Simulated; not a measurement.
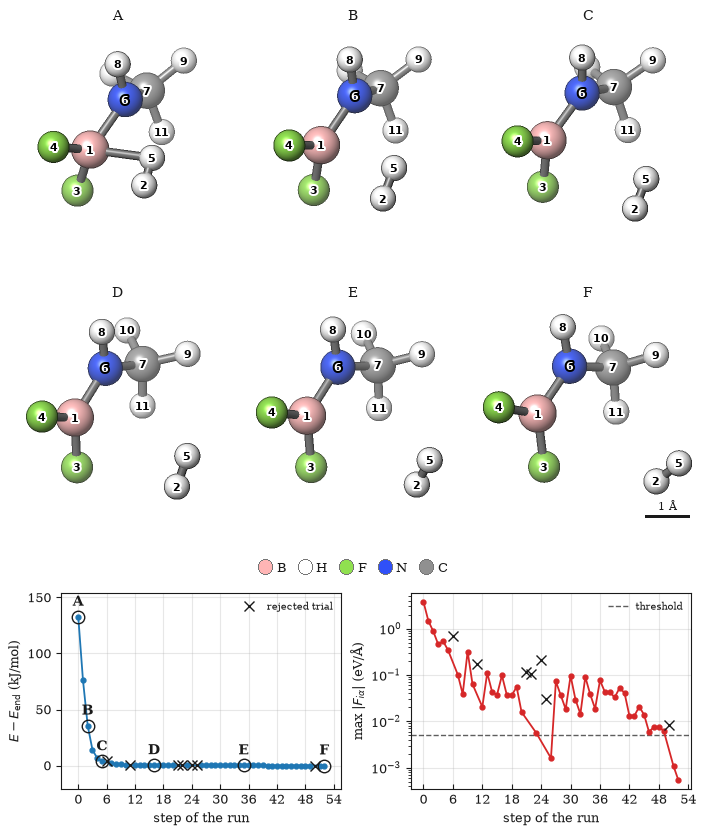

Frames of a relaxation of CH6BF2N (started from a transition state, displaced along its imaginary mode), marked on the history of the run. The picture is a ball-and-stick view, seen from a free direction.

Level of theory: RKS PBE0-D4/def2-TZVP.

Input file:
```yaml
crystal:
  periodic: [false, false, false]
  atoms:
    - {symbol: B, position_ang: [-0.058832, -0.947902, 0.634607]}
    - {symbol: H, position_ang: [1.614516, -1.031923, 0.643642]}
    - {symbol: F, position_ang: [-0.280000, -1.870377, -0.316765]}
    - {symbol: F, position_ang: [-0.243733, -1.371688, 1.915861]}
    - {symbol: H, position_ang: [1.373700, -0.393637, 0.559412]}
    - {symbol: N, position_ang: [-0.106559, 0.459639, 0.351317]}
    - {symbol: C, position_ang: [-0.428566, 0.939670, -0.960472]}
    - {symbol: H, position_ang: [-0.345696, 1.040774, 1.131193]}
    - {symbol: H, position_ang: [-0.088348, 1.968132, -1.102836]}
    - {symbol: H, position_ang: [-1.503864, 0.884468, -1.135662]}
    - {symbol: H, position_ang: [0.067284, 0.322844, -1.720196]}
basis:
  gaussian: {orbitals: def2-TZVP}
hamiltonian: {xc: pbe0, dispersion: d4}
relax: {f_tol: 0.005, max_steps: 200}
```

Command:
```bash
dft run in.yaml --threads 4 --pin off --events-out ev --progress --plain --max-ram 9574MiB
```

What happens along the run?

Over 45 accepted moves (52 points after the start) the energy falls by 132.7 kJ/mol. Largest force component: 3.8 eV/Å at the start, 0.00053 eV/Å at the end. The line search rejected the trial steps at points 6, 11, 21, 22, 24, 25, 50 of the run, counted from 0. The forces were under the threshold at step 26 (counted from 0), but the run went on from there. The atom that moves furthest after the best rigid fit is H5 (1.49 Å). By element the largest moves are H 1.49 Å, F 0.70 Å, N 0.67 Å, B 0.60 Å, C 0.11 Å. Among the contacts that change: B1–H5 1.538 → 3.557 Å, B1–H2 1.675 → 3.188 Å, H2–H5 0.687 → 0.746 Å, B1–N6 1.437 → 1.390 Å. Bond angles that change, for instance: B1–N6–C7 121.1° → 126.1°, B1–N6–H8 115.0° → 118.0°. Cost: 2.2 min on 4 threads of Arm Neoverse V1 (shared host). From step 0 to 2: H2 moves most (0.36 Å), energy −97.2 kJ/mol. From step 2 to 5: H5 moves most (0.52 Å), energy −31.9 kJ/mol. From step 5 to 16: H9 moves most (0.44 Å), energy −3.45 kJ/mol. From step 16 to 35: H2 moves most (0.32 Å), energy −0.12 kJ/mol. From step 35 to 52: H5 moves most (0.40 Å), energy −0.11 kJ/mol.

| step | E − E(0), kJ/mol | largest force component, eV/Å | note |
| --- | --- | --- | --- |
| 0 | 0.00 | 3.7653 |  |
| 1 | -56.73 | 1.4605 |  |
| 2 | -97.18 | 0.8694 |  |
| 3 | -118.70 | 0.4587 |  |
| 4 | -126.12 | 0.5349 |  |
| 5 | -129.07 | 0.3445 |  |
| 6 | -128.41 | 0.7038 | rejected |
| 7 | -130.69 | 0.1014 |  |
| 8 | -131.57 | 0.0387 |  |
| 9 | -131.78 | 0.3204 |  |
| 10 | -132.39 | 0.0633 |  |
| 12 | -132.44 | 0.0205 |  |
| 14 | -132.50 | 0.0429 |  |
| 17 | -132.53 | 0.0369 |  |
| 19 | -132.54 | 0.0551 |  |
| 21 | -132.55 | 0.1145 | rejected |
| 23 | -132.56 | 0.0056 |  |
| 25 | -132.56 | 0.0309 | rejected |
| 28 | -132.58 | 0.0363 |  |
| 30 | -132.59 | 0.0959 |  |
| 32 | -132.61 | 0.0144 |  |
| 34 | -132.63 | 0.0382 |  |
| 37 | -132.69 | 0.0427 |  |
| 39 | -132.71 | 0.0328 |  |
| 41 | -132.73 | 0.0409 |  |
| 43 | -132.74 | 0.0130 |  |
| 45 | -132.75 | 0.0138 |  |
| 48 | -132.75 | 0.0076 |  |
| 50 | -132.75 | 0.0084 | rejected |
| 52 | -132.75 | 0.0005 |  |
